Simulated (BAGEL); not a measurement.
# singlet C3H4BO+ at 6 levels

We compute a comparison of 6 runs (HF/STO-3G, HF/6-31G*, HF/def2-SVP, B3LYP/6-31G*, B3LYP/def2-SVP, PBE0/def2-SVP) of singlet C3H4BO+. 

The results are computed with BAGEL 1.2.2.

2 further runs of the same task are left out: 2 set aside as unsound or not needed.

### 1 The system as given

C3H4BO+ has 9 atoms, charge +1, and is taken as a singlet. As SMILES of the parent species, `C#C[B]OC`. The coordinates come from a GFN2-xTB relaxation. This is one conformer, not always the lowest. That shape belongs to the parent species and isn't relaxed for this state.

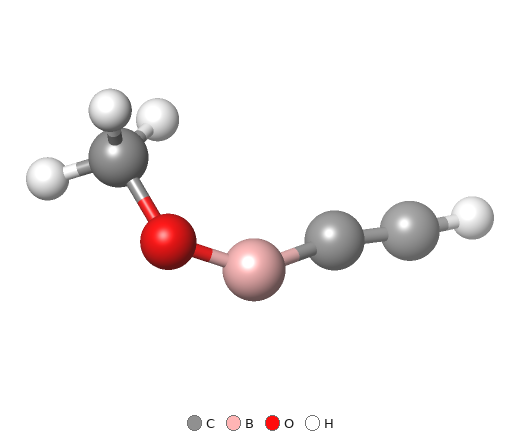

The structure, seen from a chosen angle (carbon grey, boron pink, oxygen red, hydrogen white).

### 2 The energy at HF/STO-3G (density fitting with qzvpp-jkfit) (run 1)

The input, hf.json:

```json
{ "bagel": [

{
  "title": "molecule",
  "basis": "sto-3g",
  "df_basis": "qzvpp-jkfit",
  "angstrom": "true",
  "geometry": [
    { "atom": "C", "xyz": [       2.004130,       1.283080,       1.315160 ] },
    { "atom": "C", "xyz": [       1.415540,       0.586780,       0.505000 ] },
    { "atom": "B", "xyz": [       0.988000,      -0.312170,      -0.571450 ] },
    { "atom": "O", "xyz": [      -0.089210,      -0.847520,      -1.075400 ] },
    { "atom": "C", "xyz": [      -1.433080,      -0.676810,      -0.631730 ] },
    { "atom": "H", "xyz": [       2.444280,       1.897470,       2.045090 ] },
    { "atom": "H", "xyz": [      -2.038720,      -0.381050,      -1.489980 ] },
    { "atom": "H", "xyz": [      -1.791710,      -1.632820,      -0.247430 ] },
    { "atom": "H", "xyz": [      -1.499240,       0.083050,       0.150750 ] }
  ]
},

{ "title": "hf", "charge": 1 },

{ "title": "print", "file": "orbitals.molden", "orbitals": "true" }

]}
```

The run is started by

```console
BAGEL_NUM_THREADS=1 BAGEL hf.json > hf.out
```

Log:

```text
* using 1 threads per process

  ===============================================================
  ===============================================================

  *** Geometry ***

  { "atom" : "C", "xyz" : [      3.787257,      2.424670,      2.485292 ] },
  { "atom" : "C", "xyz" : [      2.674983,      1.108853,      0.954312 ] },
  { "atom" : "B", "xyz" : [      1.867049,     -0.589916,     -1.079884 ] },
  { "atom" : "O", "xyz" : [     -0.168582,     -1.601581,     -2.032211 ] },
  { "atom" : "C", "xyz" : [     -2.708129,     -1.278986,     -1.193797 ] },
  { "atom" : "H", "xyz" : [      4.619020,      3.585699,      3.864660 ] },
  { "atom" : "H", "xyz" : [     -3.852622,     -0.720080,     -2.815654 ] },
  { "atom" : "H", "xyz" : [     -3.385841,     -3.085583,     -0.467575 ] },
  { "atom" : "H", "xyz" : [     -2.833153,      0.156942,      0.284876 ] },

  Number of auxiliary basis functions:      449

  Since a DF basis is specified, we compute 2- and 3-index integrals:
    o Being stored without compression. Storage requirement is 0.003 GB

  Number of basis functions:       29
  Number of electrons      :       35

    * METHOD: MOLECULE                             0.10

  *** RHF ***

  === Nuclear Repulsion ===
   129.4054889993

      * DIIS with orbital gradients will be used.

  === RHF iteration (sto-3g) ===
      0       -212.39245610          0.01657529           0.01
      1       -212.46567385          0.00782018           0.01
      2       -212.47641448          0.00258361           0.01
      3       -212.47784402          0.00089410           0.01
      4       -212.47803130          0.00026584           0.01
      5       -212.47805331          0.00009003           0.01
      6       -212.47805832          0.00004251           0.01
      7       -212.47805976          0.00002182           0.01
      8       -212.47806023          0.00001038           0.01
      9       -212.47806034          0.00000486           0.01
     10       -212.47806035          0.00000181           0.01
     11       -212.47806035          0.00000066           0.01
     12       -212.47806035          0.00000029           0.01
     13       -212.47806035          0.00000011           0.01
     14       -212.47806035          0.00000005           0.01
     15       -212.47806035          0.00000002           0.01
     16       -212.47806035          0.00000002           0.01
     17       -212.47806035          0.00000001           0.01
     18       -212.47806035          0.00000000           0.01
    * SCF iteration converged.

    * Permanent dipole moment:
           (   -0.589624,    -0.136762,    -0.089717) a.u.

    * METHOD: HF                                   0.21

    * METHOD: PRINT                                0.00

  ===============================================================
```

Wall time 0.46 s (1 thread of Intel Xeon 6975P-C (Granite Rapids), shared host).

### 3 A single-point energy at HF/6-31G(d) (density fitting with qzvpp-jkfit, spherical functions) (run 2)

The input, input.json:

```json
{ "bagel": [

{
  "title": "molecule",
  "basis": "6-31gs.json",
  "df_basis": "qzvpp-jkfit",
  "angstrom": true,
  "geometry": [
    { "atom": "C", "xyz": [       2.004130,       1.283080,       1.315160 ] },
    { "atom": "C", "xyz": [       1.415540,       0.586780,       0.505000 ] },
    { "atom": "B", "xyz": [       0.988000,      -0.312170,      -0.571450 ] },
    { "atom": "O", "xyz": [      -0.089210,      -0.847520,      -1.075400 ] },
    { "atom": "C", "xyz": [      -1.433080,      -0.676810,      -0.631730 ] },
    { "atom": "H", "xyz": [       2.444280,       1.897470,       2.045090 ] },
    { "atom": "H", "xyz": [      -2.038720,      -0.381050,      -1.489980 ] },
    { "atom": "H", "xyz": [      -1.791710,      -1.632820,      -0.247430 ] },
    { "atom": "H", "xyz": [      -1.499240,       0.083050,       0.150750 ] }
  ]
},

{
  "title": "hf",
  "charge": 1
},

{
  "title": "print",
  "file": "orbitals.molden",
  "orbitals": true
}

]}
```

The basis set 6-31G* is read from a file made from the Basis Set Exchange's data (not shown).

The run is started by

```console
BAGEL_NUM_THREADS=1 BAGEL input.json > input.out
```

Log:

```text
* using 1 threads per process

  ===============================================================
  ===============================================================

  *** Geometry ***

  { "atom" : "C", "xyz" : [      3.787257,      2.424670,      2.485292 ] },
  { "atom" : "C", "xyz" : [      2.674983,      1.108853,      0.954312 ] },
  { "atom" : "B", "xyz" : [      1.867049,     -0.589916,     -1.079884 ] },
  { "atom" : "O", "xyz" : [     -0.168582,     -1.601581,     -2.032211 ] },
  { "atom" : "C", "xyz" : [     -2.708129,     -1.278986,     -1.193797 ] },
  { "atom" : "H", "xyz" : [      4.619020,      3.585699,      3.864660 ] },
  { "atom" : "H", "xyz" : [     -3.852622,     -0.720080,     -2.815654 ] },
  { "atom" : "H", "xyz" : [     -3.385841,     -3.085583,     -0.467575 ] },
  { "atom" : "H", "xyz" : [     -2.833153,      0.156942,      0.284876 ] },

  Number of auxiliary basis functions:      449

  Since a DF basis is specified, we compute 2- and 3-index integrals:
    o Being stored without compression. Storage requirement is 0.022 GB

  Number of basis functions:       78
  Number of electrons      :       35

    * METHOD: MOLECULE                             0.14

  *** RHF ***

  === Nuclear Repulsion ===
   129.4054889993

      * DIIS with orbital gradients will be used.

  === RHF iteration (6-31gs.json) ===
      0       -215.00189997          0.01826806           0.03
      1       -215.10792342          0.01171005           0.03
      2       -215.15059787          0.00223420           0.03
      3       -215.15290775          0.00059342           0.03
      4       -215.15305481          0.00020233           0.03
      5       -215.15307595          0.00008430           0.03
      6       -215.15308100          0.00003953           0.03
      7       -215.15308341          0.00001988           0.03
      8       -215.15308418          0.00001196           0.03
      9       -215.15308435          0.00000811           0.03
     10       -215.15308449          0.00000299           0.03
     11       -215.15308450          0.00000159           0.05
     12       -215.15308450          0.00000059           0.05
     13       -215.15308450          0.00000024           0.05
     14       -215.15308450          0.00000010           0.05
     15       -215.15308450          0.00000006           0.05
     16       -215.15308450          0.00000003           0.04
     17       -215.15308450          0.00000002           0.04
     18       -215.15308450          0.00000001           0.03
     19       -215.15308450          0.00000001           0.03
    * SCF iteration converged.

    * Permanent dipole moment:
           (   -0.753748,    -0.384256,    -0.381859) a.u.

    * METHOD: HF                                   0.81

    * METHOD: PRINT                                0.01

  ===============================================================
```

Run time: 1.1 s. Hardware: 1 thread of Intel Xeon 6975P-C (Granite Rapids), shared host; peak memory 0.1 GiB.

### 4 The energy at HF/def2-SVP (density fitting with qzvpp-jkfit) (run 3)

The input, calc.json:

```json
{ "bagel" : [

{
  "title" : "molecule",
  "basis" : "svp",
  "df_basis" : "qzvpp-jkfit",
  "angstrom" : "true",
  "geometry" : [
    { "atom" : "C", "xyz" : [       2.004130,       1.283080,       1.315160 ] },
    { "atom" : "C", "xyz" : [       1.415540,       0.586780,       0.505000 ] },
    { "atom" : "B", "xyz" : [       0.988000,      -0.312170,      -0.571450 ] },
    { "atom" : "O", "xyz" : [      -0.089210,      -0.847520,      -1.075400 ] },
    { "atom" : "C", "xyz" : [      -1.433080,      -0.676810,      -0.631730 ] },
    { "atom" : "H", "xyz" : [       2.444280,       1.897470,       2.045090 ] },
    { "atom" : "H", "xyz" : [      -2.038720,      -0.381050,      -1.489980 ] },
    { "atom" : "H", "xyz" : [      -1.791710,      -1.632820,      -0.247430 ] },
    { "atom" : "H", "xyz" : [      -1.499240,       0.083050,       0.150750 ] }
  ]
},

{ "title" : "hf", "charge" : 1 },

{ "title" : "print", "file" : "orbitals.molden", "orbitals" : "true" }

]}
```

The run is started by

```console
BAGEL_NUM_THREADS=1 BAGEL calc.json > calc.out
```

Log:

```text
* using 1 threads per process

  ===============================================================
  ===============================================================

  *** Geometry ***

  { "atom" : "C", "xyz" : [      3.787257,      2.424670,      2.485292 ] },
  { "atom" : "C", "xyz" : [      2.674983,      1.108853,      0.954312 ] },
  { "atom" : "B", "xyz" : [      1.867049,     -0.589916,     -1.079884 ] },
  { "atom" : "O", "xyz" : [     -0.168582,     -1.601581,     -2.032211 ] },
  { "atom" : "C", "xyz" : [     -2.708129,     -1.278986,     -1.193797 ] },
  { "atom" : "H", "xyz" : [      4.619020,      3.585699,      3.864660 ] },
  { "atom" : "H", "xyz" : [     -3.852622,     -0.720080,     -2.815654 ] },
  { "atom" : "H", "xyz" : [     -3.385841,     -3.085583,     -0.467575 ] },
  { "atom" : "H", "xyz" : [     -2.833153,      0.156942,      0.284876 ] },

  Number of auxiliary basis functions:      449

  Since a DF basis is specified, we compute 2- and 3-index integrals:
    o Being stored without compression. Storage requirement is 0.029 GB

  Number of basis functions:       90
  Number of electrons      :       35

    * METHOD: MOLECULE                             0.15

  *** RHF ***

  === Nuclear Repulsion ===
   129.4054889993

      * DIIS with orbital gradients will be used.

  === RHF iteration (svp) ===
      0       -214.83703323          0.01479800           0.04
      1       -214.94822733          0.00952950           0.04
      2       -214.98726274          0.00186408           0.04
      3       -214.98956294          0.00054798           0.03
      4       -214.98973453          0.00015953           0.03
      5       -214.98975287          0.00007609           0.03
      6       -214.98975758          0.00003302           0.08
      7       -214.98975965          0.00001486           0.04
      8       -214.98976017          0.00000916           0.04
      9       -214.98976030          0.00000636           0.04
     10       -214.98976043          0.00000234           0.04
     11       -214.98976044          0.00000117           0.04
     12       -214.98976044          0.00000052           0.04
     13       -214.98976044          0.00000021           0.04
     14       -214.98976044          0.00000008           0.04
     15       -214.98976044          0.00000005           0.04
     16       -214.98976044          0.00000003           0.04
     17       -214.98976044          0.00000002           0.04
     18       -214.98976044          0.00000001           0.03
     19       -214.98976044          0.00000001           0.04
    * SCF iteration converged.

    * Permanent dipole moment:
           (   -0.749983,    -0.367547,    -0.362496) a.u.

    * METHOD: HF                                   0.88

    * METHOD: PRINT                                0.01

  ===============================================================
```

Wall time 1.2 s (1 thread of Intel Xeon 6975P-C (Granite Rapids), shared host); peak memory 0.12 GiB.

Runs 4 to 5 aren't shown in full; the table further down has their settings and results.

### 5 A single-point energy at PBE0/def2-SVP (density fitting with qzvpp-jkfit) (run 6)

The input, input.json:

```json
{ "bagel": [

{
  "title": "molecule",
  "basis": "svp",
  "df_basis": "qzvpp-jkfit",
  "angstrom": true,
  "geometry": [
    { "atom": "C", "xyz": [    2.004130,    1.283080,    1.315160 ] },
    { "atom": "C", "xyz": [    1.415540,    0.586780,    0.505000 ] },
    { "atom": "B", "xyz": [    0.988000,   -0.312170,   -0.571450 ] },
    { "atom": "O", "xyz": [   -0.089210,   -0.847520,   -1.075400 ] },
    { "atom": "C", "xyz": [   -1.433080,   -0.676810,   -0.631730 ] },
    { "atom": "H", "xyz": [    2.444280,    1.897470,    2.045090 ] },
    { "atom": "H", "xyz": [   -2.038720,   -0.381050,   -1.489980 ] },
    { "atom": "H", "xyz": [   -1.791710,   -1.632820,   -0.247430 ] },
    { "atom": "H", "xyz": [   -1.499240,    0.083050,    0.150750 ] }
  ]
},
{ "title": "ks", "xc_func": "pbe0", "charge": 1 },
{ "title": "print", "file": "orbitals.molden", "orbitals": true }

]}
```

The run is started by

```console
BAGEL_NUM_THREADS=1 BAGEL input.json > input.out
```

Log:

```text
* using 1 threads per process

  ===============================================================
  ===============================================================

  *** Geometry ***

  { "atom" : "C", "xyz" : [      3.787257,      2.424670,      2.485292 ] },
  { "atom" : "C", "xyz" : [      2.674983,      1.108853,      0.954312 ] },
  { "atom" : "B", "xyz" : [      1.867049,     -0.589916,     -1.079884 ] },
  { "atom" : "O", "xyz" : [     -0.168582,     -1.601581,     -2.032211 ] },
  { "atom" : "C", "xyz" : [     -2.708129,     -1.278986,     -1.193797 ] },
  { "atom" : "H", "xyz" : [      4.619020,      3.585699,      3.864660 ] },
  { "atom" : "H", "xyz" : [     -3.852622,     -0.720080,     -2.815654 ] },
  { "atom" : "H", "xyz" : [     -3.385841,     -3.085583,     -0.467575 ] },
  { "atom" : "H", "xyz" : [     -2.833153,      0.156942,      0.284876 ] },

  Number of auxiliary basis functions:      449

  Since a DF basis is specified, we compute 2- and 3-index integrals:
    o Being stored without compression. Storage requirement is 0.029 GB

  Number of basis functions:       90
  Number of electrons      :       35

    * METHOD: MOLECULE                             0.15

  *** Kohn-Sham DFT ***

    * Removing 15826 points whose weight is below 1.00e-10
    * Grid points: 118328

  === Nuclear Repulsion ===
   129.4054889993

       - DIIS with orbital gradients will be used.

  === KS iteration (pbe0 / svp) ===
      0       -189.34624275          0.13061133           0.33
      1       -157.82344721          0.15780054           0.31
      2       -167.19844331          0.22550184           0.31
      3       -205.25763786          0.10304041           0.37
      4       -211.81682065          0.06275264           0.32
      5       -215.46730908          0.03245883           0.31
      6       -215.70270327          0.02614529           0.31
      7       -216.00322169          0.00478306           0.33
      8       -216.01001245          0.00333115           0.32
      9       -216.01500405          0.00032081           0.31
     10       -216.01503919          0.00015717           0.31
     11       -216.01505098          0.00003937           0.33
     12       -216.01505171          0.00001022           0.32
     13       -216.01505173          0.00000725           0.32
     14       -216.01505175          0.00000239           0.32
     15       -216.01505176          0.00000118           0.33
     16       -216.01505176          0.00000058           0.32
     17       -216.01505176          0.00000018           0.32
     18       -216.01505176          0.00000008           0.31
     19       -216.01505176          0.00000001           0.31
     20       -216.01505176          0.00000001           0.33
    * SCF iteration converged.

    * Permanent dipole moment:
           (   -0.551146,    -0.329754,    -0.349073) a.u.

    * METHOD: KS                                   7.29

    * METHOD: PRINT                                0.01

  ===============================================================
```

It took 7.8 s on 1 thread of Intel Xeon 6975P-C (Granite Rapids), shared host; peak memory 0.48 GiB.

### 6 The series

```tsv
run	level	energy (Eh)	HOMO energy (eV)	LUMO energy (eV)	HOMO–LUMO gap (eV)	wall time
1	HF/STO-3G (density fitting with qzvpp-jkfit)	-212.478060	-15.97	-3.39	12.57	0.46 s
2	HF/6-31G* (density fitting with qzvpp-jkfit, spherical functions)	-215.153085	-17.23	-5.32	11.92	1.1 s
3	HF/def2-SVP (density fitting with qzvpp-jkfit)	-214.989760	-17.41	-5.49	11.92	1.2 s
4	B3LYP/6-31G* (density fitting with qzvpp-jkfit, spherical functions)	-216.445126	-14.21	-9.26	4.95	8.4 s
5	B3LYP/def2-SVP (density fitting with qzvpp-jkfit)	-216.287018	-14.38	-9.37	5.01	8.4 s
6	PBE0/def2-SVP (density fitting with qzvpp-jkfit)	-216.015052	-14.66	-9.17	5.49	7.8 s
```

### 7 Summary of results

| quantity | value |
| --- | --- |
| run 6: total energy | -216.01505 Eh |
| run 6: HOMO energy | -14.66 eV |
| run 6: LUMO energy | -9.17 eV |
| run 6: HOMO–LUMO gap | 5.49 eV |

What this shows: The HOMO–LUMO gap runs from 4.95 eV (B3LYP/6-31G*) to 12.57 eV (HF/STO-3G). The two ends differ in method and basis. Totals of different functionals can't be ranked against each other. In run 1 the basis is minimal, so the values are rough. All runs together took 27 s, the longest 8.4 s.
